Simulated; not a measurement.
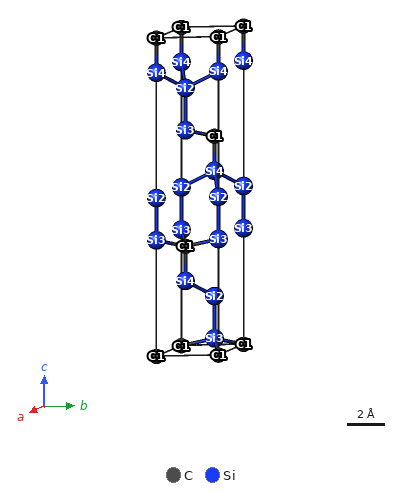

Figure 1. The input geometry (ball-and-stick view of the cell 3 times as large as that of the calculation, set on its symmetry axes, seen slightly off an axis; atoms are numbered from 1 in the order of the input). An atom can appear more than once, as a periodic image. Near neighbours in the periodic cell (some may lie outside the picture): C has 4 Si at 1.91 to 2.04 Å; Si has 4 Si at 2.23 to 2.34 Å; Si has 3 C at 2.04 Å and 1 Si at 2.34 Å; Si has 1 C at 1.91 Å and 3 Si at 2.23 Å.

Wannier-function calculation of Si₃C

System: Si₃C (R3m, 4 atoms in the cell).
Method: DFT, PBE, plane waves, PAW, no spin polarisation.

The structure was built on a prototype by a generator. The geometry comes from this level: r2SCAN. Figures and captions count atoms from 1; the log counts them from 0 in places.

**The input**
```yaml
crystal:
  lattice:
    - [1.6986113246, 0.9806937055, 5.8709154094]
    - [-1.6986113246, 0.9806937055, 5.8709154094]
    - [0.0, -1.961387411, 5.8709154094]
  atoms:
    - { symbol: C, position: [0.9989692349, -0.0010307651, -0.0010307651] }
    - { symbol: Si, position: [0.4966196746, 0.4966196746, 0.4966196746] }
    - { symbol: Si, position: [0.3638779033, 0.3638779033, 0.3638779033] }
    - { symbol: Si, position: [0.8905331871, 0.8905331871, 0.8905331871] }
kpoints:
  mp_grid: { grid: [8, 8, 8] }
  band_path:
    path:
      - [[0.0, 0.0, 0.0], [-0.5, -0.5, -0.5], [-0.5, -0.1852688478795, -0.8147311521205]]
      - [[-0.1852688478795, 0.1852688478795, -0.5], [-4.386323267215e-17, 1.328342496314e-16, -0.5], [0.0, 0.0, 0.0], [-1.146352846677e-16, 0.3426344239398, -0.3426344239398]]
      - [[-0.3426344239398, 1.243105134199e-16, -0.6573655760602], [-0.5, 1.243105134199e-16, -0.5], [0.0, 0.0, 0.0]]
    npoints: 10
hamiltonian:
  xc: pbe
scf:
  occupations: { method: fermi_dirac, width: 0.02 }
  n_extra_bands: 16
output:
  forces: false
  stress: false
  eigenvalues: true
  wannier:
    kmesh: [6, 6, 6]
    projections:
      - { species: C, l: s, shell: 2 }
      - { species: C, l: p, shell: 2 }
      - { species: Si, l: s, shell: 3 }
      - { species: Si, l: p, shell: 3 }
    minimise: true
    write_hr: true
    conv_tol: 1.0e-08
    max_iter: 1000
    disentanglement: { window: [-2.16, 27.56], frozen_window: [4.1, 11.37] }
```

**File wannier.win**
```
! dft wannier90 interface
! projections by site (counted from 0) and shell: 0 2S, 0 2P, 1 3S, 2 3S, 3 3S, 1 3P, 2 3P, 3 3P
! states of the run's bands (counted from 1): 1-30
num_bands = 30
num_wann  = 16
num_iter  = 2000
conv_tol = 1e-8
conv_window = 5
dis_win_min = -2.16
dis_win_max = 27.56
dis_froz_min = 4.1
dis_froz_max = 11.37
dis_num_iter = 10000
guiding_centres = true
ws_search_size = 3 2 2
write_hr = true

begin unit_cell_cart
Ang
       1.6986113245944952       0.9806937055031782             5.8709154094
      -1.6986113245944952       0.9806937055031782             5.8709154094
                      0.0      -1.9613874110063565             5.8709154094
end unit_cell_cart

begin atoms_frac
C               0.9989692349            -0.0010307651            -0.0010307651
Si              0.4966196746             0.4966196746             0.4966196746
Si              0.3638779033             0.3638779033             0.3638779033
Si              0.8905331871             0.8905331871             0.8905331871
end atoms_frac

mp_grid = 6 6 6
```

Run on 4 threads of Arm Neoverse V2, 24 GiB of memory available, shared host.

Launched with:
```bash
dft run input.yaml --threads 4 --pin off --max-ram 3686MiB --backend cpu --events-out ev --progress --plain --runs-dir out
```

**The program's output**
```
basis.fft_grid_basis auto: the FFT boxes are laid along the combinations [[1, 0, -1], [0, 1, -1], [0, 0, 1]] of the cell's own vectors, 3.397, 3.397 and 6.190 Å long. The dense box has 24×24×45 points. Along the cell's own vectors, as sized, it would have 45×45×45, 3.52 times as many. Of the 6 symmetry operations that the crystal satisfies within crystal.symmetry.tolerance (time reversal apart; of a slab, those that keep its plane) the dense box along the cell's own vectors carries 6, and the one as laid loses 4 of those. basis.fft_grid_basis: typed keeps the cell's own vectors: state it where this run's energies or levels are differenced outside the engine with another run's, or held beside a run that keeps those vectors.
scf.n_extra_bands = 16 over 8 filled bands (N_el = 16.0): the run solves 24 bands
Engine: dft, aarch64-unknown-linux-gnu
Pseudopotentials: kind: paw
Pseudopotential: C, paw, valence charge 4, recommended cutoff 420 eV (normal), C.paw
Pseudopotential: Si, paw, valence charge 4, recommended cutoff 420 eV (normal), Si.paw
Functional definition: PBE
  parameter kappa = 0.804
  parameter beta = 0.06672455060314922
  exchange = pbe_x(kappa = kappa, mu = beta*pi^2/3)
  correlation = pbe_c(beta = beta)
Crystal: 4 atoms, lattice volume = 58.679 Å³
Basis set: ecut = 420 eV, 1147 PW (Γ), FFT grids on a1−a3, a2−a3, a3
Bands: 24, of which v1, the nominal top of the filled ones, is band 8 counted from 1 (7 counted from 0)
Symmetry: 6 space group operations
Space group: R3m (ITA 160), of the structure as read, at distance tolerance 3.9e-5 Å
k-points: 65 of 512 (time reversal used)
Non-local potential: C, projectors of the file, l = 0: 2, l = 1: 2, l = 2: 1
Non-local potential: Si, projectors of the file, l = 0: 2, l = 1: 2, l = 2: 2
PAW form: soft (Blöchl's): semilocal exchange-correlation on the pseudo side does not see the compensation charge
PAW one-centre angular grid: C, 110 points (default); XC on 64 Gauss nodes
PAW one-centre angular grid: Si, 110 points (default); XC on 64 Gauss nodes
Initial density: superposition of atomic densities (neutral atoms: chi_scale 0, normalization atom), corrected by the library's trained network
Initial wavefunctions: pseudopotential atomic-orbital guess
Functional: x = pbe(κ = 0.804, μ = 0.2195149727645171), c = pbe(β = 0.06672455060314922)
SCF iter   1: F=—  HF=-2157.123286 eV  |F-HF|=—  |Δ(HF+E_count)|=         —  Δρ=4.34e-3  dr2=2.02e-2  ethr=1.77e-3  ⟨swp⟩=5.7  Hψ=8597  notcnv=0  defer=324
preconditioner: auto → Kerker (q_TF=auto, 2.197 Å⁻¹)  [metal: Δε(μ)=0.012 eV  Ē_g=14.986 eV  σ=0.020 eV  W_gap=0.15  n_scr=10 (ndim 8)  ℏωp=19.4 eV  f_vac=0.000  D(μ)=1.24/eV (n_scr^D=2)]
SCF iter   2: F=—  HF=-2157.120166 eV  |F-HF|=—  |Δ(HF+E_count)|=   3.12e-3  Δρ=1.56e-3  dr2=2.64e-3  ethr=1.26e-4  ⟨swp⟩=1.9  Hψ=2233  notcnv=0  defer=547
SCF iter   3: F=—  HF=-2157.119948 eV  |F-HF|=—  |Δ(HF+E_count)|=   2.17e-4  Δρ=8.05e-4  dr2=6.10e-4  ethr=1.65e-5  ⟨swp⟩=1.0  Hψ=969  notcnv=0  defer=590
SCF iter   4: F=—  HF=-2157.119921 eV  |F-HF|=—  |Δ(HF+E_count)|=   2.77e-5  Δρ=1.36e-4  dr2=1.29e-5  ethr=3.81e-6  ⟨swp⟩=2.1  Hψ=1385  notcnv=0  defer=590
SCF iter   5: F=—  HF=-2157.119925 eV  |F-HF|=—  |Δ(HF+E_count)|=   4.45e-6  Δρ=2.77e-5  dr2=5.43e-7  ethr=8.08e-8  ⟨swp⟩=2.5  Hψ=1473  notcnv=0  defer=590
SCF iter   6: F=-2157.119925 eV  HF=-2157.119925 eV  |F-HF|=9.51e-9  |Δ(HF+E_count)|=   2.67e-7  Δρ=5.66e-6  dr2=2.20e-8  ethr=6.25e-10  ⟨swp⟩=8.3  Hψ=8581  notcnv=0
SCF 1 converged in 6 iterations: F = -2157.119925 eV  dr2 = 2.20e-8
  greatest PAW one-centre occupation: 0.651 electrons in one spin orbital (limit 2), on the Si atom at site 1 (counted from 0), in its partial waves of l = 0
NSCF: frozen V_eff on 73 k-points
NSCF: frozen V_eff on 34 k-points
WARN: eigensolver did not converge in 6 slots of this pass, the one above among them; of largest residual over every band (k=30): 1 band(s) unlocked (lowest unlocked band 23, counted from 0; max residual 2.40e-4 eV among the unlocked bands, 2.40e-4 eV over every band); of lowest unlocked band (k=10): band 22
the Wannier pass solved 34 of the 216 points of its mesh, and has the states at the others by symmetry: states obtained by the crystal's operations at points that were solved too leave a residual of 2.44e-13 eV (read by the count's bands and the next), within 5.56e-6 eV
NSCF: frozen V_eff on 34 k-points
the Wannier pass solved 34 of the 216 points of its mesh, and has the states at the others by symmetry: states obtained by the crystal's operations at points that were solved too leave a residual of 4.41e-13 eV (read by the count's bands and the next), within 5.56e-6 eV
SCF converged after 6 iterations
Free energy (F): -2157.119925 eV
Harris-Foulkes:  -2157.119925 eV  (|F-HF|=9.51e-9)
Internal energy: -2157.118090 eV  (E = F + TS)
E sigma→0 (E₀):  -2157.119008 eV
Entropy (-TS):   -0.001835 eV (-0.459 meV/atom)
Fermi energy:    8.876046 eV
--- Per-component energies (eV) ---
  E_band       = 35.594397
  E_kinetic    = 212.355020
  E_local      = -174.855699  (includes V_loc(G=0)·N_el)
  E_nonlocal   = 104.122933
  E_hartree    = 54.607942
  E_xc         = -214.953186
  E_vxc        = -201.644364  (∫ρ·V_xc dr)
  E_paw        = -1637.259869  (= ΣΔE_a)
  E_vpaw       = -13.598625  (= ΣTr[D̂ρ^β])
  E_aug_tail   = 0.000024  (compensation charges beyond the density's cutoff)
  E_ewald      = -501.135255
  E_smearing   = -0.001835  (= −TS)
  E_closure    = 0.000000  (closes the sum)
  Σ components = -2157.119925   (vs F -2157.119925, Δ=0.00e0)
--- Band table (eV; the first three rows and the last of 65) ---
  k-point 0: bands = ["-6.3256", "-2.8670", "-0.2716", "5.7330", "5.7330", "7.1644", "8.9364", "9.5315", "9.5315", "11.3722", "12.1660", "12.1660", "12.8204", "12.8204", "14.6166", "16.4644", "17.9484", "18.0427", "18.0427", "19.9366", "20.4374", "20.4374", "21.3940", "21.3940"]
  k-point 1: bands = ["-6.1119", "-2.6645", "-0.0631", "4.5592", "5.4742", "6.9396", "7.9584", "8.8825", "9.7432", "11.3373", "12.1622", "12.5844", "12.7529", "13.7339", "15.5766", "16.6363", "17.1010", "17.8932", "18.5277", "19.3942", "19.5320", "20.8983", "21.3606", "21.8875"]
  k-point 2: bands = ["-5.4959", "-2.0831", "0.4160", "2.7784", "4.9568", "5.3806", "6.3720", "7.9367", "10.0964", "10.7791", "12.2743", "13.0658", "13.7349", "14.8383", "15.5255", "16.0745", "17.6332", "17.8146", "18.8462", "18.9622", "19.9815", "22.0221", "23.6386", "23.8215"]
  k-point 64: bands = ["-6.0605", "-3.9574", "2.5214", "3.6312", "5.7457", "5.7457", "9.2572", "9.2572", "9.9081", "11.4619", "12.5930", "12.5930", "13.5400", "13.5400", "15.3620", "16.7669", "16.7669", "17.4714", "17.7874", "17.7874", "18.4619", "20.3995", "20.5980", "23.4888"]
Wannier search: line search 1 of at most 1000: gauge-dependent spread (as the search counts it) 25.4733578 Å², largest recent change 1.8e1 Å² and fall left 1.6e0 Å² against conv_tol 1.0e-8 Å², 0 stops escaped
Wannier search: line search 100 of at most 1000: gauge-dependent spread (as the search counts it) 9.4405624 Å², largest recent change 2.4e-4 Å² and fall left 5.9e-5 Å² against conv_tol 1.0e-8 Å², 0 stops escaped
WARN: [file] 36 periodic images of 36 elements of H(R) lie 4.88e-4 to 1.95e-3 Å beyond their element's nearest image, near the 9.77e-4 Å window within which an element is shared among its images; whether they share it moves the interpolated H(k) by 1.5e-3 eV (Frobenius norm, root mean square over the Brillouin zone); at the model's own mesh points H(k) does not change
```

**File wannier.spreads.toml**
```
omega_i_ang2 = 26.697226907387858
omega_d_ang2 = 0.13635923529124838
omega_od_ang2 = 3.842486270605052
omega_total_ang2 = 30.67607241328416
least_projectability = 1.3821033298269883e-10
b_vectors_match_mmn = true
n_iter = 156
converged = true
rejected_fitted_steps = 4
dis_converged = true
dis_n_iter = 7673
dis_n_moved = 0
dis_level_miss = 0.016438245738639678

[[wannier]]
r = [1.6986111990817336, 1.0563391735017713, 5.831301830304278]
spread = 1.2061810441771499

[[wannier]]
r = [1.7641221773954388, 0.9428709443112937, 5.8313017854024585]
spread = 1.2061812620078811

[[wannier]]
r = [1.6331006563911454, 0.9428710423607853, 5.831301382508736]
spread = 1.2061829346155335

[[wannier]]
r = [-0.000000004460316437353954, -0.0000000027323788318710296, 5.596663669256567]
spread = 1.6381418243931698

[[wannier]]
r = [-0.6856571950765901, -0.3958643843308311, 6.762851981971997]
spread = 1.7447264571174017

[[wannier]]
r = [0.6856572007188878, -0.39586432392319487, 6.762851986779737]
spread = 1.7447264736084236

[[wannier]]
r = [-0.000000022851524926614398, 0.7917286902672407, 6.76285199250622]
spread = 1.7447264937737472

[[wannier]]
r = [-0.0000000024072494534485137, 0.7884465602492609, 15.811699131369469]
spread = 2.0366491553351125

[[wannier]]
r = [0.6828147598547107, -0.39422329782094795, 15.811699110034871]
spread = 2.0366491793570844

[[wannier]]
r = [-0.6828147735342726, -0.39422329980127485, 15.811699119818803]
spread = 2.036649187960535

[[wannier]]
r = [0.0000000009775376845328455, -0.0000000247466519203792, 7.932169822379361]
spread = 2.082771521581897

[[wannier]]
r = [-0.5037385260999773, 0.29083340857453754, 8.752146873502314]
spread = 2.343204038542794

[[wannier]]
r = [0.5037383783756088, 0.2908336772959021, 8.752146872649332]
spread = 2.343204046265214

[[wannier]]
r = [0.00000014866818351552518, -0.5816670309914553, 8.752146924933983]
spread = 2.343204049126882

[[wannier]]
r = [-0.0000000036448639430865003, 0.000000006683084426131254, 14.91483155874887]
spread = 2.4433170147633234

[[wannier]]
r = [1.6986113207855624, -0.9806937077997441, 5.527509028094892]
spread = 2.5195577306551016

[[curvature_check]]
after_line_search = 156
omega_tilde_before_ang2 = 3.9788455058963006
krylov_steps = 39
lowest_ritz_value_ang2 = 0.011452360530893858
residual_ang2 = 1.089856130025142e-10
settled = true
outcome = "no-negative-curvature"
```

**Results in brief**

```csv
quantity,value
outcome,converged
space group (tolerance 0.01 Å),R3m (160)
electrons treated,16
free energy,−2157.1199 eV
total spread of the Wannier functions,30.676 Å²
Fermi energy,8.876 eV
band gap,none (metallic)
wall time,35 s (CPU time 2.3 min)
peak memory,0.45 GiB
```

**Remarks**

Settings chosen away from the usual ones: windows. The program warns: the eigensolver left some states unconverged.
